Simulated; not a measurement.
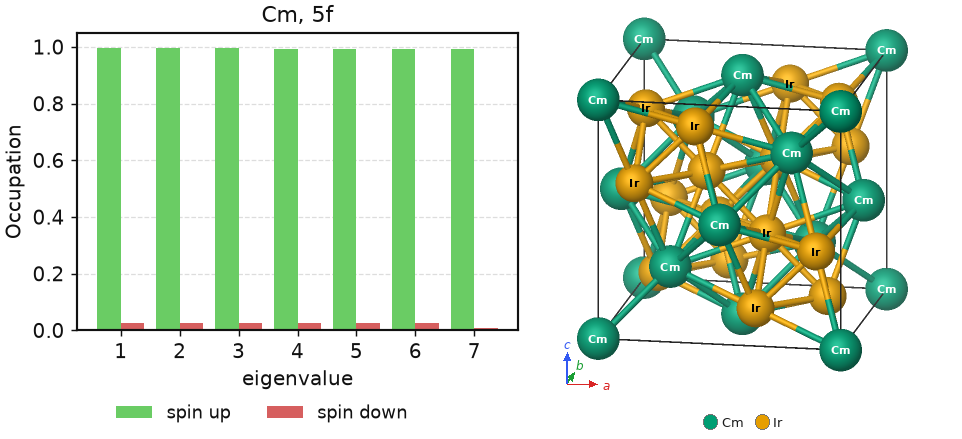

Describe the figure.

Eigenvalues of the local occupation matrix of the f shell (Löwdin-orthogonalised atomic projectors). The structure is drawn too. System: CmIr2, space group Fd-3m, 6 atoms in the cell, MgCu2 type. DFT PBE+U, scalar-relativistic, plane waves, PAW, Ueff = 2 eV on Cm f, spin-polarised, 4×4×4 k mesh, 420 eV cutoff.

Counting eigenvalues over 0.6 as filled, Cm has 7 filled f states (f⁷), 7 up and 0 down; the eigenvalues sum to 7.1.

The run may have settled in a state above the lowest, so this need not be the ground state. The k mesh is coarse for this system. Spin-orbit coupling is left out, which matters for Cm and Ir.

Cost: the PBE+U single point behind this (6 atoms in its input) took 2.4 s of wall time on 4 threads of Intel Xeon 6975P-C (Granite Rapids), with a peak memory of 0.66 GiB. The host was shared, and the program was a development build.
